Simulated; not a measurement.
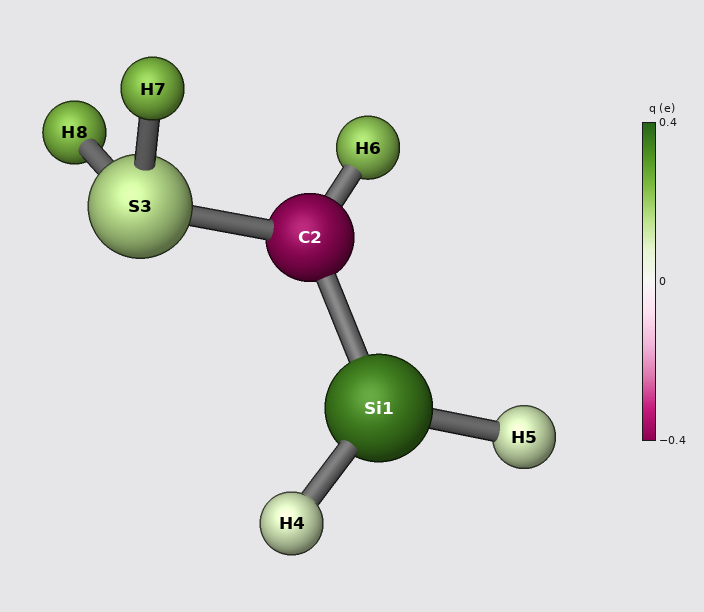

Atoms are coloured by their Mulliken charges. Charge +1, singlet. The geometry was computed by an optimisation with PBE0-D4/def2-TZVP. No frequency run is at hand to confirm it as a minimum. Method: RKS PBE0-D4/def2-TZVP.

Give the Mulliken charges atom by atom.

```json
{"atom": "Si1", "value (e)": "0.34"}
{"atom": "C2", "value (e)": "−0.39"}
{"atom": "S3", "value (e)": "0.15"}
{"atom": "H4", "value (e)": "0.10"}
{"atom": "H5", "value (e)": "0.10"}
{"atom": "H6", "value (e)": "0.22"}
{"atom": "H7", "value (e)": "0.24"}
{"atom": "H8", "value (e)": "0.24"}
```

Mulliken values depend strongly on the basis set and can even reverse the polarity of a bond.

Time and hardware: the PBE0-D4/def2-TZVP run behind this (8 atoms in its input) took 19 s on 2 threads of Arm Neoverse V1. The host was shared, and the program was a development build.
